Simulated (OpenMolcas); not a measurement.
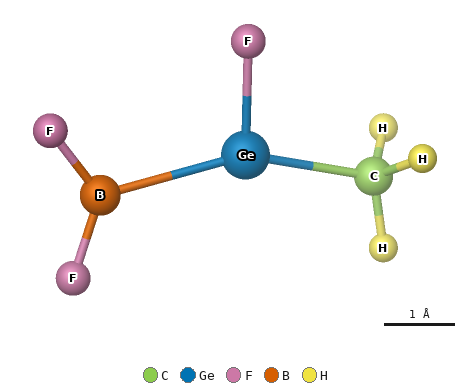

Fig. 1: The structure as given in the input (ball-and-stick view, seen at a tilt). Sticks mark near contacts. Bond lengths as drawn: B–F 1.27 to 1.28 Å, B–Ge 2.23 Å, C–Ge 2.00 Å, C–H 1.09 to 1.10 Å and F–Ge 1.73 Å.

# CH$_{3}$BF$_{3}$Ge (charge +2): single-point calculation (part 1 of 4)

CH$_{3}$BF$_{3}$Ge, charge +2, multiplicity 2, computed with HF/STO-3G, UHF (OpenMolcas 26.06).

The geometry is that of the parent species in another charge or spin state. The geometry comes from this level: GFN2-xTB.

Input
```
&gateway
  baslib=$CurrDir
  coord=coord.xyz
  basis=STO-3G
  group=NoSym

&seward

&scf
  uhf
  charge=2
  spin=2
  thresholds=1e-10 1e-07 1e-07 1e-05
  prorbitals=0
```

File coord.xyz
```
9

C     -1.827570    -0.232630    -0.019740
Ge     0.127990     0.202360    -0.000590
F      0.165210     1.931220    -0.020140
B      2.303130    -0.280720     0.029180
F      3.084040     0.724700     0.087070
F      2.676590    -1.500590    -0.012720
H     -2.003290    -1.308940    -0.075000
H     -2.263930     0.280640    -0.885140
H     -2.262170     0.183950     0.897070
```

Command:
```bash
export MOLCAS_MEM=2480
pymolcas mol.input > mol.log
```

The program's output
```
--- Start Module: gateway ---

                                              &GATEWAY

                       available to each process: 2.5 GB of memory, 1 thread

 Basis Set     1 Label: C.STO-3G
 Basis set is read from library:.
 basistype.tbl is not found

 Basis Set     2 Label: GE.STO-3G
 Basis set is read from library:.
 basistype.tbl is not found

 Basis Set     3 Label: F.STO-3G
 Basis set is read from library:.
 basistype.tbl is not found

 Basis Set     4 Label: B.STO-3G
 Basis set is read from library:.
 basistype.tbl is not found

 Basis Set     5 Label: F.STO-3G
 Basis set is read from library:.
 basistype.tbl is not found

 Basis Set     6 Label: H.STO-3G
 Basis set is read from library:.
 basistype.tbl is not found

++    Symmetry information:
      ---------------------

                    Character Table for C1

                             E
                    a        1  x, y, xy, Rz, z, xz, Ry, yz, Rx, I
--

++    Basis set information:
      ----------------------

      Basis set label: C.STO-3G.........

      Electronic valence basis set:
      ------------------
      Associated Effective Charge   6.000000 au
      Associated Actual Charge      6.000000 au
      Nuclear Model: Point charge

      Shell  nPrim  nBasis  Cartesian Spherical Contaminant
         s       6       2        X
         p       3       1        X

      Basis set label: GE.STO-3G.........

      Electronic valence basis set:
      ------------------
      Associated Effective Charge  32.000000 au
      Associated Actual Charge     32.000000 au
      Nuclear Model: Point charge

      Shell  nPrim  nBasis  Cartesian Spherical Contaminant
         s      12       4        X
         p       9       3        X
         d       3       1                 X

      Basis set label: F.STO-3G.........

      Electronic valence basis set:
      ------------------
      Associated Effective Charge   9.000000 au
      Associated Actual Charge      9.000000 au
      Nuclear Model: Point charge

      Shell  nPrim  nBasis  Cartesian Spherical Contaminant
         s       6       2        X
         p       3       1        X

      Basis set label: B.STO-3G.........

      Electronic valence basis set:
      ------------------
      Associated Effective Charge   5.000000 au
      Associated Actual Charge      5.000000 au
      Nuclear Model: Point charge

      Shell  nPrim  nBasis  Cartesian Spherical Contaminant
         s       6       2        X
         p       3       1        X

      Basis set label: F.STO-3G.........

      Electronic valence basis set:
      ------------------
      Associated Effective Charge   9.000000 au
      Associated Actual Charge      9.000000 au
      Nuclear Model: Point charge

      Shell  nPrim  nBasis  Cartesian Spherical Contaminant
         s       6       2        X
         p       3       1        X

      Basis set label: H.STO-3G.........

      Electronic valence basis set:
      ------------------
      Associated Effective Charge   1.000000 au
      Associated Actual Charge      1.000000 au
      Nuclear Model: Point charge

      Shell  nPrim  nBasis  Cartesian Spherical Contaminant
         s       3       1        X
--

++    Molecular structure info:
      -------------------------

                    ************************************************
                    **** Cartesian Coordinates / bohr, angstrom ****
                    ************************************************

     Center  Label                x              y              z                     x              y              z
        1      C1              -3.453607      -0.439607      -0.037303             -1.827570      -0.232630      -0.019740
        2      GE2              0.241866       0.382405      -0.001115              0.127990       0.202360      -0.000590
        3      F3               0.312202       3.649477      -0.038059              0.165210       1.931220      -0.020140
        4      B4               4.352285      -0.530484       0.055142              2.303130      -0.280720       0.029180
        5      F5               5.827991       1.369485       0.164538              3.084040       0.724700       0.087070
        6      F6               5.058022      -2.835704      -0.024037              2.676590      -1.500590      -0.012720
        7      H7              -3.785669      -2.473538      -0.141729             -2.003290      -1.308940      -0.075000
        8      H8              -4.278208       0.530333      -1.672672             -2.263930       0.280640      -0.885140
        9      H9              -4.274882       0.347615       1.695217             -2.262170       0.183950       0.897070

                    ***************************************
                    *    InterNuclear Distances / bohr    *
                    ***************************************

               1 C1            2 GE2           3 F3            4 B4            5 F5            6 F6
    1 C1       0.000000
    2 GE2      3.785965        0.000000
    3 F3       5.558950        3.268038        0.000000
    4 B4       7.806968        4.210947        5.814037        0.000000
    5 F5       9.458415        5.675082        5.971879        2.408227        0.000000
    6 F6       8.842470        5.792418        8.036204        2.412131        4.279255        0.000000
    7 H7       2.063503        4.939355        7.368487        8.369021       10.357852        8.851887
    8 H8       2.072482        4.821520        5.785575        8.865443       10.306055       10.060486
    9 H9       2.072640        4.824911        5.911672        8.825469       10.269140       10.009618

               7 H7            8 H8            9 H9
    7 H7       0.000000
    8 H8       3.407289        0.000000
    9 H9       3.401853        3.372843        0.000000

                    *******************************************
                    *    InterNuclear Distances / angstrom    *
                    *******************************************

               1 C1            2 GE2           3 F3            4 B4            5 F5            6 F6
    1 C1       0.000000
    2 GE2      2.003447        0.000000
    3 F3       2.941669        1.729371        0.000000
    4 B4       4.131270        2.228337        3.076656        0.000000
    5 F5       5.005178        3.003124        3.160182        1.274379        0.000000
    6 F6       4.679234        3.065216        4.252576        1.276445        2.264484        0.000000
    7 H7       1.091959        2.613794        3.899236        4.428695        5.481139        4.684217
    8 H8       1.096710        2.551438        3.061594        4.691390        5.453729        5.323780
    9 H9       1.096794        2.553233        3.128322        4.670237        5.434195        5.296862

               7 H7            8 H8            9 H9
    7 H7       0.000000
    8 H8       1.803060        0.000000
    9 H9       1.800183        1.784832        0.000000

                    **************************************
                    *    Valence Bond Angles / degree    *
                    **************************************
                          Atom centers                 Phi
                      7 H7       1 C1       8 H8       110.94
                      7 H7       1 C1       9 H9       110.67
                      8 H8       1 C1       9 H9       108.92
                      5 F5       4 B4       6 F6       125.18
--

            Nuclear Potential Energy            431.11605835 au

--- Stop Module: gateway /rc=_RC_ALL_IS_WELL_ ---

--- Start Module: seward ---

                                              &SEWARD

                       available to each process: 2.5 GB of memory, 1 thread

               SEWARD will generate:
                  Multipole Moment integrals up to order  2
                  Kinetic Energy integrals
                  Nuclear Attraction integrals (point charge)
                  One-Electron Hamiltonian integrals
                  Velocity integrals
                  Orbital angular momentum around (  1.4314   0.3633   0.0121 )
                  Velocity quadrupole around (  1.4314   0.3633   0.0121 )
                  Two-Electron Repulsion integrals

                   Integrals are discarded if absolute value <: 1.00E-14
                   Integral cutoff threshold is set to       <: 1.00E-16

            Nuclear Potential Energy            431.11605835 au

      Basis set specifications :
      Symmetry species         a
      Basis functions           46

--- Stop Module: seward /rc=_RC_ALL_IS_WELL_ ---

--- Start Module: scf ---

                                                &SCF

                       available to each process: 2.5 GB of memory, 1 thread

++    Input section:
      --------------

      Header of the integral files:

      Cartesian coordinates in angstrom:
      -----------------------------------------------------
      No.  Label        X            Y            Z
      -----------------------------------------------------
       1   C1        -1.82757000  -0.23263000  -0.01974000
       2   GE2        0.12799000   0.20236000  -0.00059000
       3   F3         0.16521000   1.93122000  -0.02014000
       4   B4         2.30313000  -0.28072000   0.02918000
       5   F5         3.08404000   0.72470000   0.08707000
       6   F6         2.67659000  -1.50059000  -0.01272000
       7   H7        -2.00329000  -1.30894000  -0.07500000
       8   H8        -2.26393000   0.28064000  -0.88514000
       9   H9        -2.26217000   0.18395000   0.89707000
      -----------------------------------------------------
      Nuclear repulsion energy =  431.11605835
--

++    Orbital specifications:
      -----------------------

      Symmetry species               1
                                     a
      Frozen orbitals                0
      Start temperature = 0.500
      End temperature   = 0.010
      Temperature Factor= 0.460
      Deleted orbitals               0
      Total number of orbitals      46
      Number of basis functions     46
--

      Molecular charge                           2.000

++    Optimization specifications:
      ----------------------------

      SCF Algorithm: Conventional USCF
      D(i)-D(i-1) density differences are used
      Number of density matrices in core                 5
      Maximum number of NDDO SCF iterations            400
      Maximum number of HF SCF iterations              400
      Threshold for SCF energy change             1.00E-10
      Threshold for density matrix                1.00E-07
      Threshold for Fock matrix                   1.00E-07
      Threshold for linear dependence             1.00E-09
      Threshold at which DIIS is turned on        1.50E-01
      Maximum depth in the DIIS procedure                5
      Maximum depth in the BFGS Hessian update          30
      Threshold at which QNR/C2DIIS is turned on  7.50E-02
      Threshold for Norm(delta) (QNR/C2DIIS)      1.00E-05
      All orbitals punched on: UHFORB
--

      Input vectors read from INPORB
      Orbital file label: *Guess orbitals

++ Convergence information
                               UHF SCF        iterations: Energy and convergence statistics

Iter     Tot. SCF        One-elec.       Two-elec.     Energy      Max Dij or  Max Fij      DNorm      TNorm      AccCon     Time
         Energy          Energy          Energy        Change      Delta Norm                                                in Sec.

 The total and one-electron energies are shifted by a value of      2000. a.u.

   1  -398.364853761 -2170.453292256  1340.972380146   0.00E+00    1.72E-01*   5.15E+00*    1.42E+01   2.92E+02   None         0.
   2  -403.046575637 -2224.041146393  1389.878512407  -4.68E+00*   3.81E-01*   5.86E-01*    6.94E+00   2.96E+02   EDIIS        0.
   3  -389.053383150 -2169.777296154  1349.607854655   1.40E+01*   2.32E-01*   3.42E-01*    1.19E+01   2.94E+02   EDIIS        0.
   4  -408.238420066 -2199.662769035  1360.308290620  -1.92E+01*   4.46E-01*   2.92E-01*    5.02E+00   2.94E+02   EDIIS        0.
   5  -408.458871215 -2206.156913151  1366.581983587  -2.20E-01*   2.72E-01*   1.69E-01*    2.37E+00   2.94E+02   EDIIS        0.
   6  -408.752786344 -2202.774303124  1362.905458431  -2.94E-01*   1.73E-01*   1.10E-01*    1.45E+00   2.94E+02   EDIIS        0.
   7  -408.780903696 -2202.999085975  1363.102123930  -2.81E-02*   2.22E-01*   6.01E-02*    7.98E-01   2.94E+02   EDIIS        0.
   8  -408.788384538 -2203.322678679  1363.418235792  -7.48E-03*   7.57E-02*   5.52E-02*    4.40E-01   2.94E+02   EDIIS        0.

       Fermi aufbau procedure completed!
      nOcc(alpha)=   36
      nOcc(beta) =   35
```

Run time: the OpenMolcas run behind this (9 atoms in its input) took 6.9 s of wall time on one thread of Arm Neoverse V1. The host was shared with other jobs, which can slow a run.
